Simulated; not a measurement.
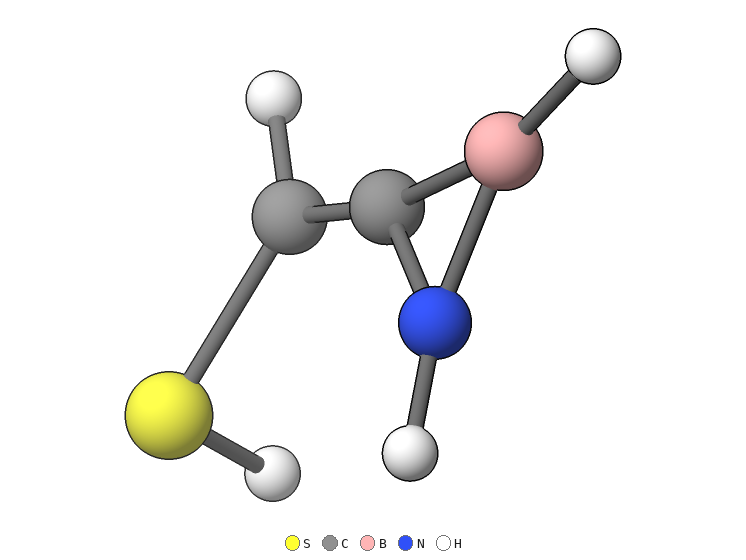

The picture shows the input geometry.

Input file:

```yaml
crystal:
  periodic: [false, false, false]
  atoms:
    - {symbol: S, position_ang: [-0.892683, 1.053793, 1.814770]}
    - {symbol: C, position_ang: [0.448024, 0.826201, 0.693511]}
    - {symbol: C, position_ang: [0.426486, -0.150129, -0.204559]}
    - {symbol: B, position_ang: [0.723374, -1.154381, -1.295408]}
    - {symbol: N, position_ang: [-0.468435, -1.131470, -0.621459]}
    - {symbol: H, position_ang: [-1.409585, 2.182705, 1.293329]}
    - {symbol: H, position_ang: [1.330121, 1.442215, 0.806892]}
    - {symbol: H, position_ang: [1.332675, -1.706848, -2.142365]}
    - {symbol: H, position_ang: [-1.401376, -1.408287, -0.361813]}
basis:
  gaussian: {orbitals: "6-31G*"}
hamiltonian: {xc: {name: BLYP}}
md: {timestep: 0.5 fs, n_steps: 50, ensemble: nve, temperature: 500, initial_velocities: maxwell_boltzmann, seed: 68}
```

Command:

```sh
dft run in.yaml --threads 2 --pin off --events-out ev --progress --plain --max-ram 4352MiB
```

Result (its end):

```
mean field -15136.46249416 eV, -556.2547367977 hartree, gradient 2.4e-5 eV, S^2 0.000000; 1 other end points of the search recorded, 0 dependent functions left out
the calculation of the forces begins
reference -15136.46280221 eV, -556.2547481184 hartree; 22, 22 occupied and 65, 65 virtual orbitals, 1033 factors
md step    50: t =    25.00 fs  T =   296.9 K  F+E_penalty+E_count = -15136.46249416 eV  E_kin = 0.268618 eV  conserved = -15136.19387580 eV  (51 SCF iters)
Total energy: -15136.46280221 eV, -556.2547481184 hartree
Atom 0 at    -0.951773     1.050305     1.794148 Å, force     0.756296    -1.584115     0.247928 eV/Å
Atom 1 at     0.557935     0.812596     0.705602 Å, force    -0.121435     2.714638     1.839620 eV/Å
Atom 2 at     0.536041    -0.120150    -0.209855 Å, force    -0.513826    -1.905162    -1.422968 eV/Å
Atom 3 at     0.627638    -1.150953    -1.366561 Å, force     1.162954     0.145827    -0.317984 eV/Å
Atom 4 at    -0.454965    -1.154272    -0.551705 Å, force    -0.165342     0.266015     0.250758 eV/Å
Atom 5 at    -1.254893     2.316376     1.568978 Å, force    -0.009849     1.161047    -0.441763 eV/Å
Atom 6 at     1.376254     1.573040     0.902976 Å, force    -0.768043    -1.058030    -0.462670 eV/Å
Atom 7 at     1.178222    -1.671645    -2.295303 Å, force    -0.166193     0.083736     0.147334 eV/Å
Atom 8 at    -1.343924    -1.512052    -0.211925 Å, force    -0.174561     0.176043     0.159746 eV/Å
Dipole moment:    -0.101045    -0.122115    -0.300884 e Å
```

Self-consistency was reached.

Run time: the calculation behind this (9 atoms in its input) took 74 s (wall time) on 2 threads of Arm Neoverse V1. The host was shared with other jobs. The program was a development build.
